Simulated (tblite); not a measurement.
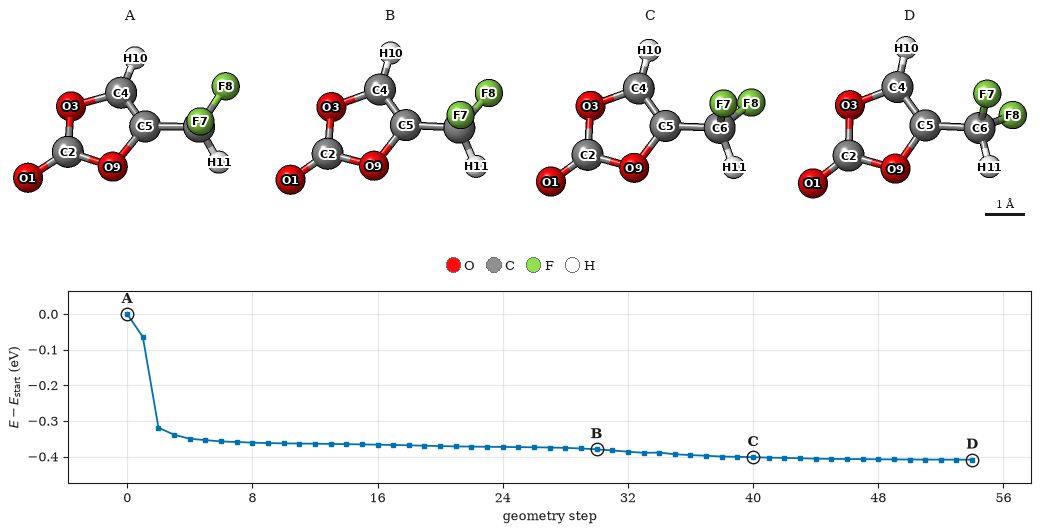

Frames of a relaxation of C4H2F2O3, marked on the history of the run. Style: ball-and-stick. Shown at a tilt.

Theory: GFN2-xTB geometry optimisation, gas phase in tblite. 

**What happens along the run?**

The energy falls by 0.408 eV in 54 geometry steps. The largest move after the best rigid fit is that of F8, 0.90 Å. By element the largest moves are F 0.90 Å, H 0.70 Å, O 0.37 Å, C 0.30 Å. Some distances before and after: O1–C2 1.236 → 1.182 Å, C4–C5 1.310 → 1.341 Å, C2–O3 1.391 → 1.360 Å, C2–O9 1.381 → 1.361 Å. Bond angles that change, for instance: C2–O3–C4 100.5° → 107.7°, O3–C2–O9 114.9° → 108.2°, C2–O9–C5 101.1° → 107.1°. Groups turn about C5–C6 by about 55°. From step 0 to 30: F8 moves most (0.23 Å), energy −0.379 eV. From step 30 to 40: F atoms move most (0.33 Å), energy −0.022 eV. From step 40 to 54: F8 moves most (0.34 Å), energy −0.007 eV.
